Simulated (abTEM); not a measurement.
# How Mn₃AlC diffracts electrons along [001]

Mn₃AlC (space group Pm3̄m, No. 221), with a = 3.810 Å. A parallel beam of 100 keV electrons enters along [001]; the intensities behind ever thicker crystals come from a multislice simulation (abTEM), averaged over 3 snapshots of vibrating atoms. Each diffracted beam stands for itself alone; its equivalents by symmetry are as strong.

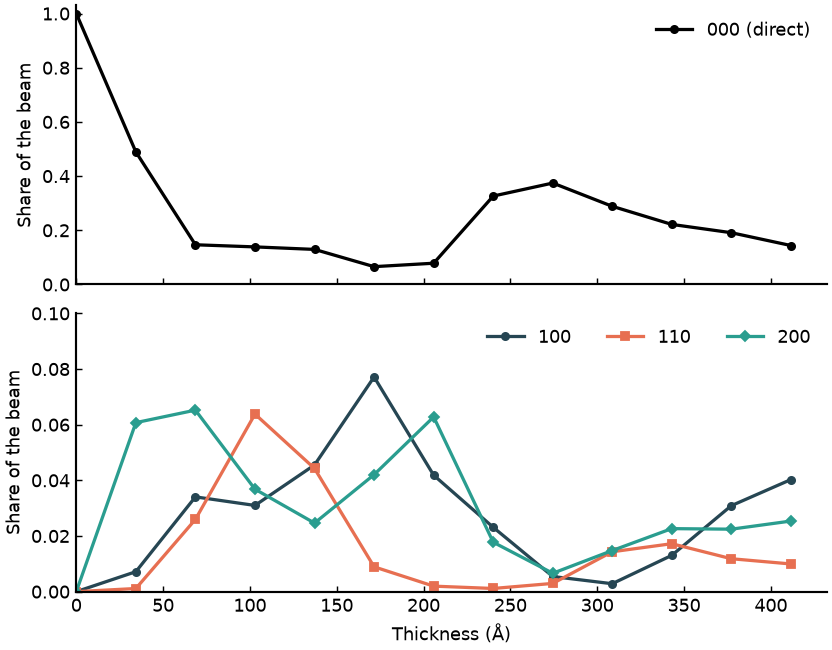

The direct beam falls to 7 % near 172 Å and is back at 37 % near 274 Å. This swing comes from repeated scattering: what leaves the direct beam returns to it further down. The strongest diffracted beam, 100, reaches 7.7 % at 172 Å. The potential includes the change by bonding. With free atoms instead, the largest difference among the thicknesses shown is on 000 at 412 Å: 24.9 instead of 14.4 %. The points lie 34 Å apart, so quicker swings would not show. Whether Mn₃AlC takes this structure at room conditions isn't tested here.

Run time: 49 s on 1 thread of Intel Xeon at 2.60GHz (Ice Lake), shared host (abTEM, diffraction pattern, Mn3AlC).
